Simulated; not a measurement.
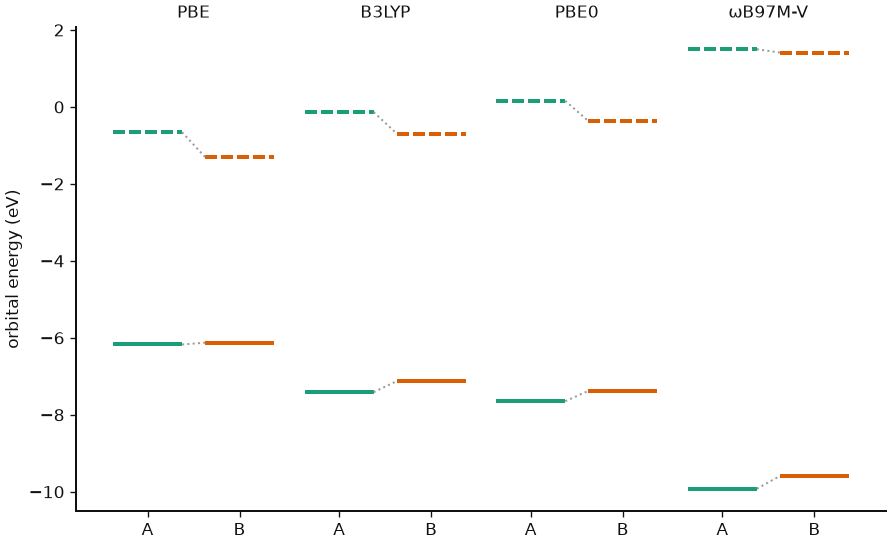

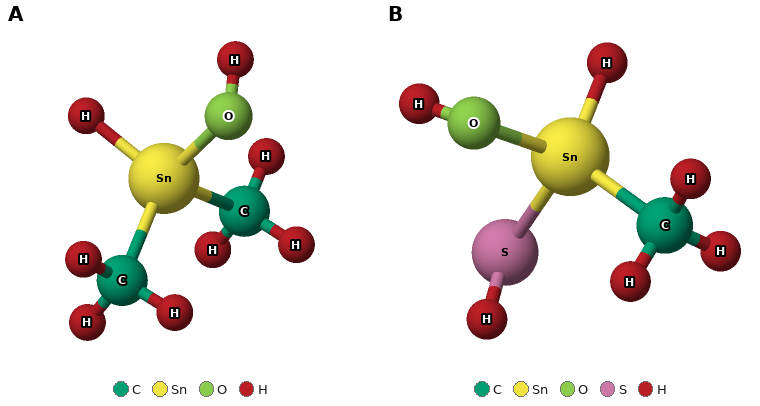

One change: A, C₂H₈OSn (SMILES [CH3][SnH]([CH3])[OH]), becomes B, CH₆OSSn (SMILES [CH3][Sn@H]([OH])[SH]). CH₃ on Sn is replaced by SH. HOMO (solid) and LUMO (dashed) computed in def2-TZVPP at PBE0-D4/def2-TZVP geometries, both minima by their frequencies, gas phase. Empty levels above zero depend strongly on the basis.

> What does the change do to HOMO and LUMO?

PBE: the HOMO rises by 0.05 eV, the LUMO falls by 0.65 eV, and the separation goes from 5.52 to 4.82 eV. B3LYP: the HOMO rises by 0.29 eV, the LUMO falls by 0.56 eV, and the separation goes from 7.28 to 6.43 eV. PBE0: the HOMO rises by 0.27 eV, the LUMO falls by 0.52 eV, and the separation goes from 7.80 to 7.01 eV. ωB97M-V: the HOMO rises by 0.33 eV, the LUMO falls by 0.09 eV, and the separation goes from 11.42 to 11.00 eV.

> Do the functionals agree on the effect?

They agree on the direction for both levels; the HOMO shift lies between 0.05 and 0.33 eV and the LUMO shift between −0.65 and −0.09 eV, while the separations themselves differ by up to 6.2 eV between functionals.

Known limits of this run: core potentials past krypton; spin-orbit coupling is left out, and with Sn it can shift these values.
